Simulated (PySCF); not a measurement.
**C$_{4}$H$_{9}$P (SMILES CC1CPC1): density, localisation and related maps**

Input file:

```
{"job": {"kind": "nmr", "xc": "PBE0", "basis": "pcSseg-1"}, "charge": 0, "multiplicity": 1}
C      1.535940    -0.400480     0.206101
C      0.131558    -0.014182     0.384949
C     -0.289613     1.199871    -0.379244
P     -2.021104     0.472685    -0.688952
C     -0.807958    -0.952777    -0.239734
H      2.173626     0.629325     0.191239
H      1.820654    -1.060691    -0.787313
H      1.897421    -1.038588     1.177740
H     -0.085339     0.179464     1.447499
H     -0.126946     2.228755     0.100582
H      0.145637     1.375825    -1.310568
H     -2.452383     0.434816     0.594025
H     -0.423618    -1.322020    -1.242176
H     -1.268699    -1.890508     0.282803
```

Launched as:

```sh
OMP_NUM_THREADS=1 python probes_run.py task.json out
```

Geometry: GFN2-xTB, normal-mode sample at 300 K.

The calculation used PBE0/pcSseg-1, SCF density, gas phase, non-relativistic in PySCF.

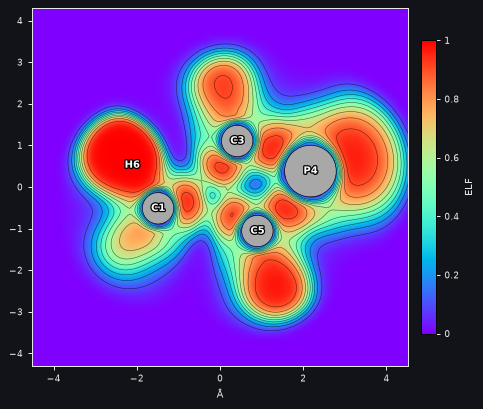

Figure 1. ELF on the plane of atoms C3, P4 and C5. Grey discs cover the atomic cores.

Q: What do the fields say about this system?

A: Atoms in the plane: C, P and H.
C–P (1.90 Å): the ELF peaks at about 0.95 between the atoms; a shared electron pair.
The ELF also peaks beside P4, away from the bonds: lone-pair regions.

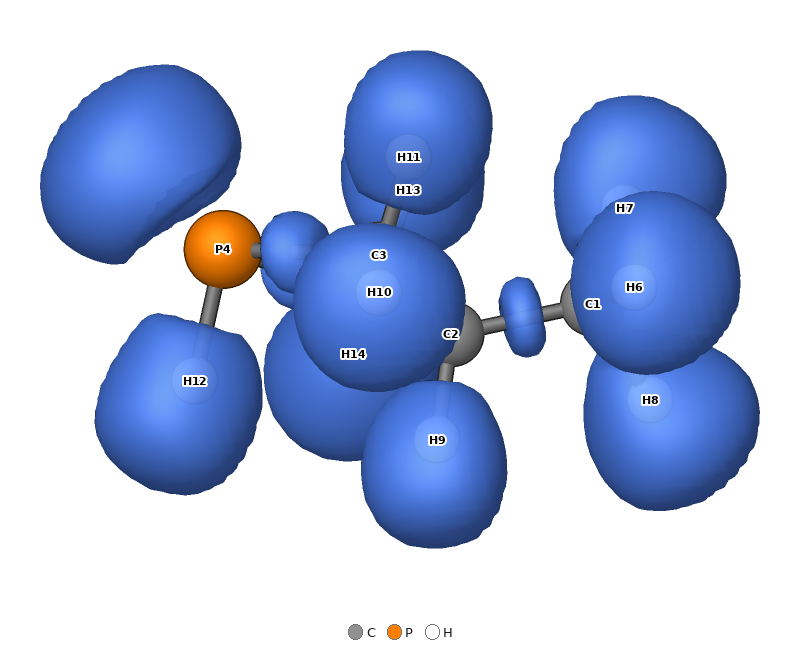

Figure 2. Isosurface of the electron localisation function at 0.85 (blue), seen from one side. Only the valence region is drawn (cores and ρ < 0.01 e/Å³ removed).

Q: What do the ELF domains correspond to?

A: The ELF exceeds this value in three regions between bonded C–C atoms (shared pairs), two regions between bonded C–P atoms (shared pairs), nine regions around hydrogen nuclei and one lobe on P, pointing away from the bonds (lone pairs). Along the contacts the grid gives the following. C–C (1.47 Å): the ELF peaks at about 0.95 between the atoms (a covalent bond).

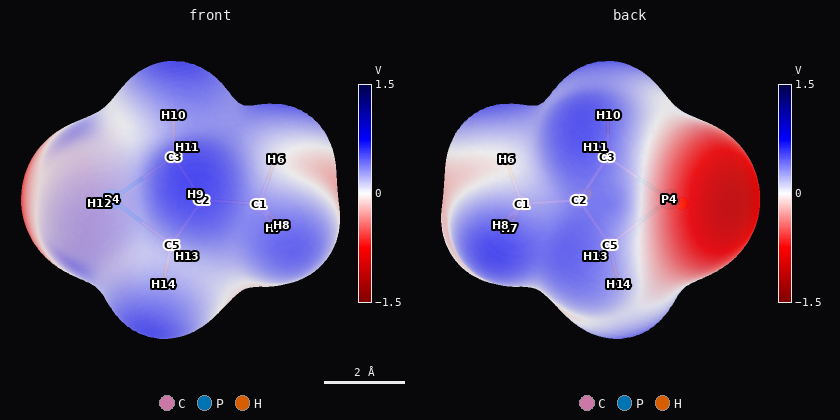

Figure 3. The electrostatic potential painted on the density surface at 0.001 e/bohr³, seen from the front and from behind; the colour scale runs from red (negative) to blue (positive).

Q: Describe the electrostatic potential map.

A: The most negative region (about −1.0 V, or −23 kcal/mol for a unit charge) lies over P4, the most positive (about +0.5 V, or +12 kcal/mol for a unit charge) over the H atoms.

Timing: the PBE0/pcSseg-1 NMR shielding run behind this (14 atoms in its input) took 16 s of wall time on one thread of Arm Neoverse V1, with a peak memory of 0.66 GiB. The host was shared with other jobs.
